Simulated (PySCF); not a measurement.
**HF/6-31G(d) (spherical functions, max memory mb 1860, preoptimised minimum) run of C4H4O (furan)**

Aim: an optimisation with harmonic vibrations of C4H4O (furan). The job is set up through a Python script.

The calculation is run with PySCF 2.14.0.

### Step 1. Starting point

The species is C4H4O (9 atoms), typed as a singlet with charge 0. SMILES: `c1ccoc1`. Geometry: relaxed at PBE0-D4/def2-TZVP symmetrised. The run starts from this shape.

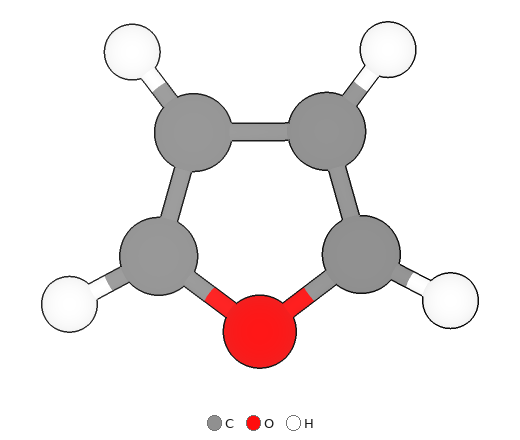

The structure, seen from a chosen angle (carbon grey, oxygen red, hydrogen white).

### Step 2. An optimisation with harmonic vibrations at HF/6-31G(d) (spherical functions, max memory mb 1860, preoptimised minimum)

The input, run.py:

```python
from pyscf import gto, symm
from pyscf.hessian import thermo
from pyscf.geomopt.geometric_solver import kernel as optimise

mol = gto.Mole()
mol.atom = '''
C    0.453379   1.108687  -0.193398
C    0.991783  -0.116204  -0.690162
C    0.175092  -1.093852  -0.234201
O   -0.827104  -0.566947   0.505834
C   -0.644599   0.770060   0.521066
H    0.834439   2.105127  -0.349238
H    1.868754  -0.247788  -1.303347
H    0.170537  -2.165547  -0.343346
H   -1.370798   1.339386   1.076915
'''
mol.basis = '6-31g*'
mol.max_memory = 1860
mol.charge = 0
mol.spin = 0
mol.verbose = 3
mol.build()

mf = mol.RHF()
mf.conv_tol = 1e-10
converged, mol_eq = optimise(mf, maxsteps=80)
print('converged:', converged)
print(mol_eq.tostring())

mf.reset(mol_eq)
mol = mol_eq
mf.kernel()
e_final = mf.e_tot
print('E(%s) = %.9f' % ('HF', e_final))
hess = mf.Hessian().kernel()
modes = thermo.harmonic_analysis(mol, hess)
thermo.dump_normal_mode(mol, modes)
symm.geom.TOLERANCE = 1e-3  # for the symmetry number
th = thermo.thermo(mf, modes['freq_au'], 298.15, 101325)
thermo.dump_thermo(mol, th)
```

The run is started by

```console
$ OMP_NUM_THREADS=1 python run.py
```

Output:

```text
maxiter                   80
----------------------------------------------------------
Custom engine selected.
Bonds will be generated from interatomic distances less than 1.20 times sum of covalent radii
27 internal coordinates being used (instead of 27 Cartesians)
Internal coordinate system (atoms numbered from 1):
Distance 1-2
Distance 1-5
Distance 1-6
Distance 2-3
Distance 2-7
Distance 3-4
Distance 3-8
Distance 4-5
Distance 5-9
Angle 2-1-6
Angle 5-1-6
Angle 1-2-7
Angle 3-2-7
Angle 2-3-8
Angle 4-3-8
Angle 3-4-5
Angle 1-5-9
Angle 4-5-9
Out-of-Plane 1-2-5-6
Out-of-Plane 2-1-3-7
Out-of-Plane 3-2-4-8
Out-of-Plane 5-1-4-9
Dihedral 5-1-2-3
Dihedral 5-1-2-7
Dihedral 6-1-2-3
Dihedral 6-1-2-7
Dihedral 2-1-5-4
Dihedral 2-1-5-9
Dihedral 6-1-5-4
Dihedral 6-1-5-9
Dihedral 1-2-3-4
Dihedral 1-2-3-8
Dihedral 7-2-3-4
Dihedral 7-2-3-8
Dihedral 2-3-4-5
Dihedral 8-3-4-5
Dihedral 3-4-5-1
Dihedral 3-4-5-9
Translation-X 1-9
Translation-Y 1-9
Translation-Z 1-9
Rotation-A 1-9
Rotation-B 1-9
Rotation-C 1-9
> ===== Optimization Info: ====
> Job type: Energy minimization
> Maximum number of optimization cycles: 80
> Initial / maximum trust radius (Angstrom): 0.100 / 0.300
> Convergence Criteria:
> Will converge when all 5 criteria are reached:
>  |Delta-E| < 1.00e-06
>  RMS-Grad  < 3.00e-04
>  Max-Grad  < 4.50e-04
>  RMS-Disp  < 1.20e-03
>  Max-Disp  < 1.80e-03
> === End Optimization Info ===

Geometry optimization cycle 1
Cartesian coordinates (Angstrom)
 Atom        New coordinates             dX        dY        dZ
   C   0.453379   1.108687  -0.193398    0.000000  0.000000  0.000000
   C   0.991783  -0.116204  -0.690162    0.000000  0.000000  0.000000
   C   0.175092  -1.093852  -0.234201    0.000000  0.000000  0.000000
[... 5 lines of this table left out ...]
   H  -1.370798   1.339386   1.076915    0.000000  0.000000  0.000000

WARN: Mole.unit (angstrom) is changed to Bohr

converged SCF energy = -228.623434844285
[... 9 lines left out ...]
Step    0 : Gradient = 1.103e-02/1.855e-02 (rms/max) Energy = -228.6234348443
[... 10 lines left out ...]
converged SCF energy = -228.624252236289
[... 20 lines left out ...]
converged SCF energy = -228.624204430857
[... 20 lines left out ...]
converged SCF energy = -228.624278185262
[... 20 lines left out ...]
converged SCF energy = -228.62425540411
[... 20 lines left out ...]
converged SCF energy = -228.624288261331
[... 20 lines left out ...]
converged SCF energy = -228.624292154471
[... 20 lines left out ...]
converged SCF energy = -228.624292633493
[... 20 lines left out ...]
converged SCF energy = -228.624293153616
[... 11 lines left out ...]
Converged! =D
[... 1 line left out ...]
converged: True
[... 5 lines left out ...]
converged SCF energy = -228.624293153618
[... 60 lines left out ...]
       8   H                 0.13  0.29 -0.06    0.24  0.41 -0.12   -0.17 -0.16  0.10
Mode                                15                  16                  17
Irrep
Freq [cm^-1]                     1681.1889           1769.8908           3433.7709
Reduced mass [au]                   3.5455              4.5882              1.0915
Force const [Dyne/A]                5.9042              8.4680              7.5827
Char temp [K]                    2418.8566           2546.4788           4940.4317
Normal mode                   x     y     z       x     y     z       x     y     z
       0   C                 0.07  0.03 -0.05    0.12  0.03 -0.08    0.02  0.05 -0.01
       1   C                 0.06  0.06 -0.04   -0.08 -0.11  0.04   -0.05  0.00  0.03
       2   C                -0.11 -0.08  0.07    0.08  0.08 -0.05    0.00 -0.01 -0.00
[... 5 lines of this table left out ...]
       8   H                 0.08  0.31 -0.03   -0.00  0.17  0.02   -0.12  0.10  0.10
Mode                                18                  19                  20
Irrep
Freq [cm^-1]                     3446.5521           3479.0967           3484.9932
Reduced mass [au]                   1.0963              1.1028              1.1093
Force const [Dyne/A]                7.6727              7.8646              7.9376
Char temp [K]                    4958.8211           5005.6456           5014.1294
Normal mode                   x     y     z       x     y     z       x     y     z
       0   C                -0.02 -0.05  0.01    0.01  0.02 -0.01   -0.01 -0.02  0.01
       1   C                -0.05  0.01  0.03   -0.02 -0.00  0.01   -0.02  0.00  0.01
       2   C                 0.00 -0.02 -0.00    0.00  0.06  0.00    0.00  0.06  0.00
[... 5 lines of this table left out ...]
       8   H                 0.16 -0.13 -0.12    0.44 -0.34 -0.33   -0.43  0.33  0.33
temperature 298.1500 [K]
pressure 101325.00 [Pa]
Rotational constants [GHz] 9.59961 9.52876 4.78203
Symmetry number 1
Zero-point energy (ZPE) 0.07573 [Eh]   198818.244 [J/mol]
                           tot       elec      trans        rot        vib
Entropy [J/mol/K]       269.372      0.000    161.384    100.882      7.106
Cv [J/mol/K]             49.234      0.000     12.472     12.472     24.290
Cp [J/mol/K]             57.548      0.000     20.786     12.472     24.290
Internal energy [J/mol]                      3718.434   3718.434 200515.142
Internal energy [Eh]   -228.54509  -228.62429
Enthalpy [J/mol]                             6197.391   3718.434 200515.142
Enthalpy [Eh]          -228.54414
Gibbs free energy [J/mol]                  -41919.237 -26359.675 198396.623
Gibbs free energy [Eh] -228.57473
```

It took 70 s on 1 thread of Intel Xeon 6975P-C (Granite Rapids), shared host; peak memory 0.18 GiB.

### Step 3. What came out

At HF/6-31G* (spherical functions, max memory mb 1860, preoptimised minimum):

| quantity | value |
| --- | --- |
| total energy | -228.62429 Eh |
| dipole moment | 0.76 D |
| HOMO energy | -8.66 eV |
| LUMO energy | 4.88 eV |
| HOMO–LUMO gap | 13.54 eV |
| lowest harmonic wavenumber | 660 cm⁻¹ |
| highest harmonic wavenumber | 3485 cm⁻¹ |
| zero-point energy | 198.8 kJ/mol |

At the final geometry: Bond lengths: C1–C2 1.441 Å, C2–C3 1.339 Å, C3–O4 1.344 Å, C1–C5 1.339 Å, O4–C5 1.344 Å, C1–H6 1.070 Å, C2–H7 1.070 Å, C3–H8 1.068 Å, C5–H9 1.068 Å. Some angles: C1–C2–C3 105.6°, C2–C1–C5 105.6°, C2–C3–O4 110.8°, C3–O4–C5 107.2°, C1–C5–O4 110.8°, C1–C2–H7 127.6°, C3–C2–H7 126.8°, C2–C1–H6 127.6°, C5–C1–H6 126.8°, C2–C3–H8 133.0°. The program took a symmetry number of 1 where this shape has 2, so the entropy in its output is too high by R ln(2/1) = 1.38 cal/(mol K). All 21 modes are real, so the shape is a minimum at this level.
